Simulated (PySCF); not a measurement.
# Single-point calculation, with input and output: CH₃N

CH₃N, SMILES C=N, computed with B2PLYP/cc-pVTZ, RKS (PySCF 2.14.0).

A bond length was changed on purpose from its optimised value.

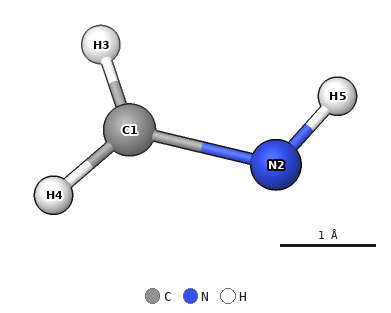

The structure (ball-and-stick view, seen at a tilt; atoms are numbered from 1 in the order of the input). Bond lengths as drawn: C–H 1.09 to 1.10 Å, C–N 1.64 Å and H–N 1.02 Å.

### The input (run.py)
```python
from pyscf import gto, dft, mp

mol = gto.M(
    atom='''
C   -0.235299  -0.698706   0.117161
N    0.623200   0.654300  -0.225900
H   -1.288299  -0.712806   0.421861
H    0.259401  -1.669106   0.042961
H    0.046700   1.489800  -0.118600
''',
    verbose=3,
    max_memory=1860,
    spin=0,
    basis='cc-pvtz',
)

myscf = dft.RKS(mol)
myscf.xc = '0.53*HF + 0.47*B88, 0.73*LYP'
myscf.conv_tol = 1e-10
myscf.grids.level = 5
myscf.kernel()
if not myscf.converged:
    myscf = myscf.newton().run(myscf.mo_coeff, myscf.mo_occ)

pt = mp.MP2(myscf, frozen=2).run()
e_tot = myscf.e_tot + 0.27 * pt.e_corr
print('PT2 part  %.8f' % (0.27 * pt.e_corr))
print('Final energy', e_tot)
```

Run on 1 thread of Intel Xeon (Sapphire Rapids), 32 GiB of memory available, shared host.

Command:
```bash
OMP_NUM_THREADS=1 python run.py
```

### The program's output
```
converged SCF energy = -94.3555282755375
E(RMP2) = -94.8793715948007  E_corr = -0.523843319263207
E(SCS-RMP2) = -94.8788620167059  E_corr = -0.523333741168447
PT2 part  -0.14143770
Final energy -94.49696597173853
```

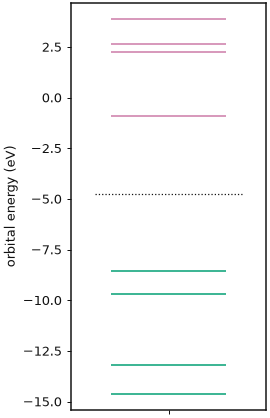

Orbital energies near the frontier; the dotted line parts filled from empty levels, and levels within 0.02 eV of each other stand side by side. Highest filled −8.58 eV, lowest empty −0.91 eV, 7.67 eV apart.

### Summary

```csv
quantity,value
outcome,converged
total energy,−94.496966 hartree
SCF energy,−94.355528 hartree
basis functions,102
HOMO,−8.58 eV
LUMO,−0.91 eV
dipole moment,2.45 D
wall time,13 s
peak memory,0.5 GiB
```
